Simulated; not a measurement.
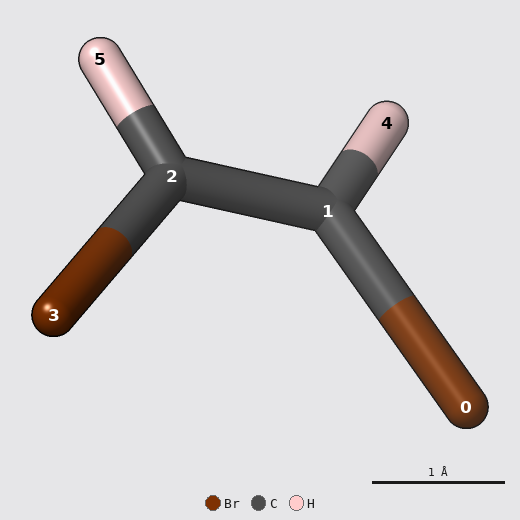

Starting geometry of the run. Atoms are numbered from 0, in the order of the input.

Input:

```yaml
crystal:
  periodic: [false, false, false]
  atoms:
    - {symbol: Br, position_ang: [0.526363, -2.116130, -0.196110]}
    - {symbol: C, position_ang: [0.627088, -0.274894, 0.077452]}
    - {symbol: C, position_ang: [-0.387451, 0.569764, 0.007520]}
    - {symbol: Br, position_ang: [-2.153013, 0.114572, -0.380720]}
    - {symbol: H, position_ang: [1.622514, 0.079874, 0.310054]}
    - {symbol: H, position_ang: [-0.235501, 1.626823, 0.181805]}
basis:
  gaussian: {orbitals: def2-SVP}
hamiltonian: {xc: {name: BLYP}}
md: {timestep: 1 fs, n_steps: 30, ensemble: nvt_langevin, temperature: 500, initial_velocities: maxwell_boltzmann, friction: 0.01, seed: 809}
```

It was started with:

```sh
dft run in.yaml --threads 2 --pin off --events-out ev --progress --plain --max-ram 22528MiB --backend cpu
```

Output (its end):

```
mean field -142179.91505702 eV, -5225.0155053376 hartree, gradient 1.4e-5 eV, S^2 0.000000; 1 other end points of the search recorded, 0 dependent functions left out
the calculation of the forces begins
reference -142179.91537509 eV, -5225.0155170264 hartree; 42, 42 occupied and 60, 60 virtual orbitals, 1122 factors
md step    30: t =    30.00 fs  T =   313.7 K  F+E_penalty+E_count = -142179.91505702 eV  E_kin = 0.243286 eV  (28 SCF iters)
Total energy: -142179.91537509 eV, -5225.0155170264 hartree
Atom 0 at     0.505280    -2.097948    -0.103343 Å, force     0.609572     0.832893     0.106796 eV/Å
Atom 1 at     0.727359    -0.138815     0.038040 Å, force    -2.766585    -1.427345     0.014516 eV/Å
Atom 2 at    -0.380758     0.638457     0.038248 Å, force    -0.097400     1.859713    -1.236877 eV/Å
Atom 3 at    -2.199356    -0.009747    -0.400666 Å, force     0.963264     0.538224     0.414262 eV/Å
Atom 4 at     1.703271     0.216533     0.226875 Å, force     1.553596     0.444554     0.194137 eV/Å
Atom 5 at    -0.286561     1.820656    -0.057669 Å, force    -0.262447    -2.248038     0.507165 eV/Å
Dipole moment:     0.195541     0.265203     0.017939 e Å
```

The run converged.

The run behind this (6 atoms in its input) took 51 s of wall time on 2 threads of AMD EPYC 7R13. The host was shared, so the time is rough. The program was a development build.
